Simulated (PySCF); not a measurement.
# BH2Br: spin-spin couplings, NMR shieldings

Wanted: spin-spin couplings, NMR shieldings for BH2Br (`BBr`).

Computed with PySCF 2.14.0 and routines of our own; the level stands in each step. Atoms count from 0.

## Step 1: The starting structure

4 atoms, charge 0, multiplicity 1; geometry from: GFN2-xTB.

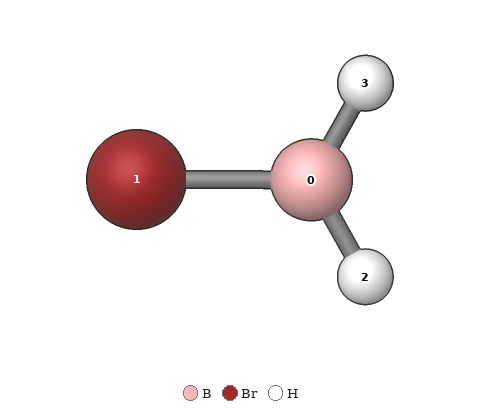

The starting geometry (boron pink, bromine red, hydrogen white).

## Step 2: Geometry optimisation at PBE0-D3(BJ)/def2-SVP

What the job is given:

```
{"job": {"xc": "PBE0", "basis": "def2-SVP", "d3": "d3bj", "grid": 1, "maxiter": 30, "kind": "geom"}, "charge": 0, "multiplicity": 1}
B     -0.170618     0.012710    -0.192147
Br     1.637831    -0.108947    -0.519325
H     -0.764052     0.926154    -0.617917
H     -0.692927    -0.825145     0.434896
```

On the command line:

```sh
$ OMP_NUM_THREADS=1 python heavy_run.py task.json out
```

This one command runs all jobs of the session in turn.

Standard output:

```text
step   0  E = -2599.54450971  max force = 0.021105
step   1  E = -2599.54656354  max force = 0.000211
step   2  E = -2599.54656469  max force = 0.000060
optimisation converged
```

Wall time 2.2 s (1 thread of Arm Neoverse V2, shared host); peak memory 0.28 GiB.

Step by step:

| step | energy from step 0 (eV) | largest force component (eV/Å) |
| --- | --- | --- |
| 0 | 0.0000 | 1.0853 |
| 1 | -0.0559 | 0.0109 |
| 2 | -0.0559 | 0.0031 |

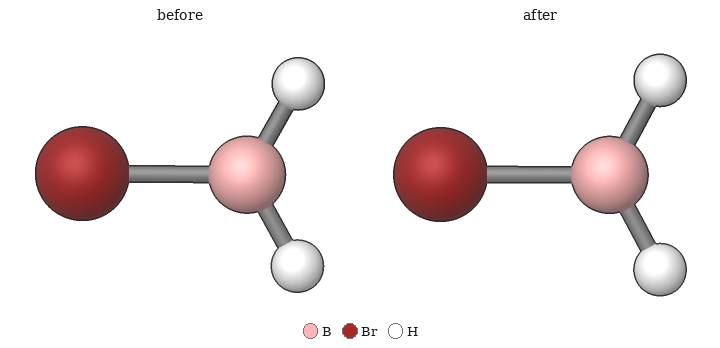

Before and after, at one scale.

Close pairs (by a distance rule), those that changed most:

```
  bond  before (Å)  after (Å)  change (Å)
B0–Br1       1.842      1.891      +0.049
 B0–H3       1.170      1.202      +0.033
 B0–H2       1.170      1.202      +0.033
```

The next job starts from the end point, and lists it.

```
                         at the end point                  value
  point group (found at 0.08 Å tolerance)                    C2v
rotational constants (GHz, main isotopes)  222.5, 11.409, 10.852
                        dipole moment (D)                   0.43
```

## Step 3: Spin-spin couplings (BH2Br (-2)): PBE0/pcJ-1 Br:dyall-v2z (grid level 0; max_cycle 94; charge -2), non-relativistic

What the job is given:

```
{"job": {"kind": "hj", "xc": "PBE0", "basis": {"default": "pcJ-1", "Br": "dyall-v2z"}, "rel": "nr", "atoms": [1], "grid": 0, "scf": {"max_cycle": 94}}, "charge": -2, "multiplicity": 1}
B     -0.044925     0.114159    -0.275975
Br     1.811078    -0.004650    -0.617715
H     -0.640708     1.059314    -0.719907
H     -0.557295    -0.759797     0.371603
```

With the program's defaults for keys left out, this is: PBE0/pcJ-1 Br:dyall-v2z indirect spin-spin coupling, non-relativistic, Gaussian nuclei, gas phase.

Standard output:

```text
non-relativistic SCF
final grid: 4776 points
cycle   1  E = -2599.3869582540  dE = -2.095e+01  |g| = 2.311e+00  |ddm| = 2.006e+00
cycle   2  E = -2599.3398171994  dE =  4.714e-02  |g| = 1.085e+00  |ddm| = 2.364e+00
cycle   3  E = -2599.4846146340  dE = -1.448e-01  |g| = 6.301e-01  |ddm| = 1.861e+00
cycle   4  E = -2599.5874836352  dE = -1.029e-01  |g| = 7.926e-02  |ddm| = 7.302e-01
cycle   5  E = -2599.5886063964  dE = -1.123e-03  |g| = 1.913e-02  |ddm| = 8.881e-02
cycle   6  E = -2599.5886910107  dE = -8.461e-05  |g| = 4.210e-03  |ddm| = 2.562e-02
cycle   7  E = -2599.5886936222  dE = -2.611e-06  |g| = 9.729e-04  |ddm| = 5.878e-03
cycle   8  E = -2599.5886937727  dE = -1.505e-07  |g| = 9.808e-05  |ddm| = 1.366e-03
cycle   9  E = -2599.5886937761  dE = -3.403e-09  |g| = 1.678e-05  |ddm| = 2.755e-04
converged SCF energy = -2599.5886937761
two-component SCF
cycle   1  E = -2599.5886937761  dE = -2.600e+03  |FDS-SDF| = 1.678e-05
cycle   2  E = -2599.5886937761  dE = -6.457e-11  |FDS-SDF| = 1.409e-05
converged, E = -2599.5886937761

Indirect spin-spin couplings
  i        j     bonds      J/Hz   K/1e19 T2/J   anisotropy/Hz
  1  79Br   0  11B    1      -37.89      -39.10       124.7
  1  79Br   2   1H    2       57.14       18.92        40.6
  1  79Br   3   1H    2       57.07       18.90        40.7
```

It took 7.7 s on 1 thread of Arm Neoverse V2, shared host; peak memory 0.44 GiB.

It converged, yet the result is unsound: the charge was changed to -2, at the geometry of the original; grid level 0 is too coarse.

## Step 4: Spin-spin couplings: PBE0/pcJ-1 Br:dyall-v2z (grid level 4), spin-free

What the job is given:

```
{"job": {"kind": "hj", "xc": "PBE0", "basis": {"default": "pcJ-1", "Br": "dyall-v2z"}, "rel": "sf", "atoms": [1], "grid": 4}, "charge": 0, "multiplicity": 1}
B     -0.044925     0.114159    -0.275975
Br     1.811078    -0.004650    -0.617715
H     -0.640708     1.059314    -0.719907
H     -0.557295    -0.759797     0.371603
```

Method: PBE0/pcJ-1 Br:dyall-v2z indirect spin-spin coupling, X2C without spin-orbit coupling, Gaussian nuclei, gas phase.

Standard output:

```text
spin-free SCF
coarse grid: 17456 points
cycle   1  E = -2632.0356561619  dE = -9.477e-02  |g| = 2.236e-01  |ddm| = 1.523e+00
cycle   2  E = -2632.0361447238  dE = -4.886e-04  |g| = 1.138e-01  |ddm| = 2.762e-01
cycle   3  E = -2632.0382774453  dE = -2.133e-03  |g| = 9.038e-02  |ddm| = 2.314e-01
cycle   4  E = -2632.0402527336  dE = -1.975e-03  |g| = 1.397e-02  |ddm| = 8.035e-02
cycle   5  E = -2632.0402687266  dE = -1.599e-05  |g| = 1.093e-03  |ddm| = 8.168e-03
cycle   6  E = -2632.0402689820  dE = -2.554e-07  |g| = 4.507e-04  |ddm| = 1.421e-03
final grid: 89712 points
cycle   7  E = -2632.0403801467  dE = -6.662e-08  |g| = 6.099e-04  |ddm| = 6.217e-04
cycle   8  E = -2632.0403801489  dE = -2.289e-09  |g| = 5.175e-04  |ddm| = 4.893e-04
cycle   9  E = -2632.0403801700  dE = -2.106e-08  |g| = 4.698e-05  |ddm| = 2.433e-04
cycle  10  E = -2632.0403801702  dE = -1.519e-10  |g| = 2.448e-05  |ddm| = 5.978e-05
converged SCF energy = -2632.0403801702
two-component SCF
cycle   1  E = -2632.0403801701  dE = -2.632e+03  |FDS-SDF| = 2.448e-05
cycle   2  E = -2632.0403801701  dE =  3.047e-11  |FDS-SDF| = 3.244e-05
converged, E = -2632.0403801701

Indirect spin-spin couplings
  i        j     bonds      J/Hz   K/1e19 T2/J   anisotropy/Hz
  1  79Br   0  11B    1     -198.00     -204.32      -240.0
  1  79Br   2   1H    2       21.85        7.24        32.2
  1  79Br   3   1H    2       21.79        7.22        32.3
```

It took 10 s on 1 thread of Arm Neoverse V2, shared host; peak memory 0.6 GiB.

## Step 5: NMR shieldings: CAM-B3LYP/dyall-cv2z, spin–orbit

What the job is given:

```
{"job": {"kind": "hnmr", "xc": "CAM-B3LYP", "basis": "dyall-cv2z", "rel": "so", "aux_beta": 3.0}, "charge": 0, "multiplicity": 1}
B     -0.044925     0.114159    -0.275975
Br     1.811078    -0.004650    -0.617715
H     -0.640708     1.059314    -0.719907
H     -0.557295    -0.759797     0.371603
```

Level: CAM-B3LYP/dyall-cv2z GIAO NMR shielding, X2C with spin-orbit coupling, screened-nuclear two-electron part, Gaussian nuclei, gas phase.

Standard output:

```text
spin-free SCF
coarse grid: 17456 points
cycle   1  E = -2632.5409586837  dE = -8.282e-02  |g| = 2.231e-01  |ddm| = 1.391e+00
cycle   2  E = -2632.5457405918  dE = -4.782e-03  |g| = 1.938e-01  |ddm| = 4.132e-01
cycle   3  E = -2632.5547202472  dE = -8.980e-03  |g| = 4.793e-02  |ddm| = 1.909e-01
cycle   4  E = -2632.5548974085  dE = -1.772e-04  |g| = 1.540e-02  |ddm| = 2.042e-02
cycle   5  E = -2632.5549181500  dE = -2.074e-05  |g| = 2.348e-03  |ddm| = 8.795e-03
cycle   6  E = -2632.5549193230  dE = -1.173e-06  |g| = 8.813e-04  |ddm| = 3.138e-03
final grid: 35032 points
cycle   7  E = -2632.5550408048  dE = -9.157e-08  |g| = 9.279e-04  |ddm| = 1.634e-03
cycle   8  E = -2632.5550408044  dE =  4.597e-10  |g| = 1.061e-03  |ddm| = 9.209e-04
cycle   9  E = -2632.5550408745  dE = -7.013e-08  |g| = 4.921e-05  |ddm| = 4.528e-04
cycle  10  E = -2632.5550408749  dE = -3.351e-10  |g| = 6.823e-06  |ddm| = 5.872e-05
converged SCF energy = -2632.5550408749
two-component SCF
cycle   1  E = -2632.4881569452  dE = -2.632e+03  |FDS-SDF| = 2.195e+01
cycle   2  E = -2632.6330180974  dE = -1.449e-01  |FDS-SDF| = 8.198e-02
cycle   3  E = -2632.6331527090  dE = -1.346e-04  |FDS-SDF| = 4.382e-03
cycle   4  E = -2632.6331655592  dE = -1.285e-05  |FDS-SDF| = 2.093e-03
cycle   5  E = -2632.6331678105  dE = -2.251e-06  |FDS-SDF| = 1.214e-03
cycle   6  E = -2632.6331688448  dE = -1.034e-06  |FDS-SDF| = 2.320e-04
cycle   7  E = -2632.6331689401  dE = -9.531e-08  |FDS-SDF| = 7.124e-05
cycle   8  E = -2632.6331689456  dE = -5.570e-09  |FDS-SDF| = 3.390e-05
converged, E = -2632.6331689456

Field gradients (au) and densities at the nuclei (bohr^-3)
atom        Vxx        Vyy        Vzz        centre      nuclear mean
  0 B     -0.1065    -0.4287     0.5352         69.777         69.777
  1 Br    -0.1188    -4.0385     4.1573      40839.404      40779.365
  2 H     -0.0971    -0.1128     0.2099          0.443          0.443
  3 H     -0.0970    -0.1128     0.2098          0.443          0.443
without picture change
  1 Br                           4.2958                     66283.051

Core orbital energies (eV)
atom   shell        mean    spread
  1 Br 1s       -13354.873   0.000
  1 Br 2s        -1751.279   0.000
  1 Br 3s         -246.849   0.000
  1 Br 4s          -24.352   0.000
  1 Br 2p1/2     -1576.036   0.000
  1 Br 2p3/2     -1528.743   0.039
  1 Br 3p1/2      -185.642   0.000
  1 Br 3p3/2      -178.737   0.131
  1 Br 3d3/2       -72.510   0.152
  1 Br 3d5/2       -71.435   0.201

Shielding tensors (ppm)
atom      isotropic    diamagn.    paramagn.     s11        s22        s33       span
  0 B        18.12      192.26     -174.15     -39.22     -32.69     126.26     165.48
  1 Br     2216.32     2985.80     -769.48    1303.60    2085.85    3259.51    1955.92
  2 H        22.80       29.42       -6.62      16.89      25.66      25.84       8.95
  3 H        22.80       29.62       -6.82      16.90      25.64      25.86       8.95
```

Wall time 24 s (1 thread of Arm Neoverse V2, shared host); peak memory 0.73 GiB.

From this job:

| quantity | value |
| --- | --- |
| energy from spin-orbit coupling | -0.0781 Eh |

The fields below are evaluated on a grid from the run's orbitals.

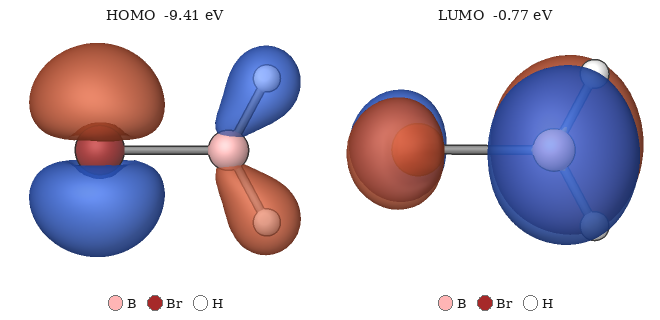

Frontier orbitals at CAM-B3LYP/dyall-cv2z; each surface holds 70 % of the orbital's density, blue and red mark the sign.

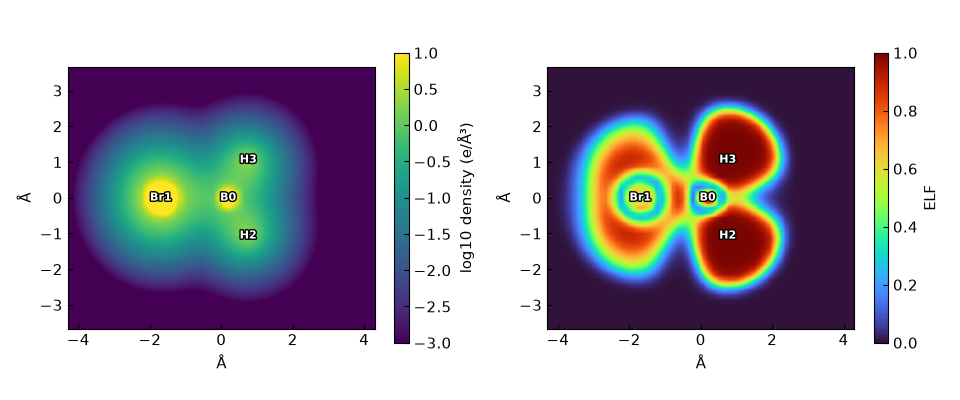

Density (left) and ELF (right) in a plane through or near 4 of the atoms.

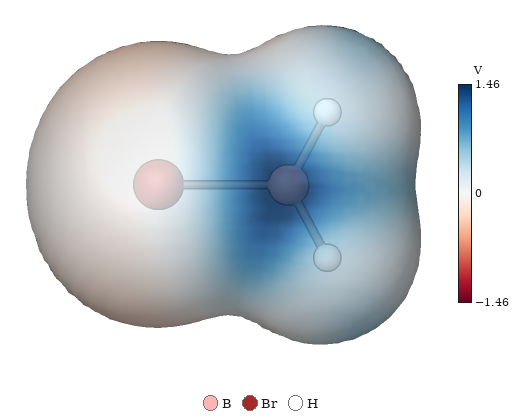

Electrostatic potential on the surface of density 0.002 e/bohr³; red is low, blue high. It runs from -0.28 V near Br1 to 1.46 V near B0.

(Part 1 of 2 ends here.)
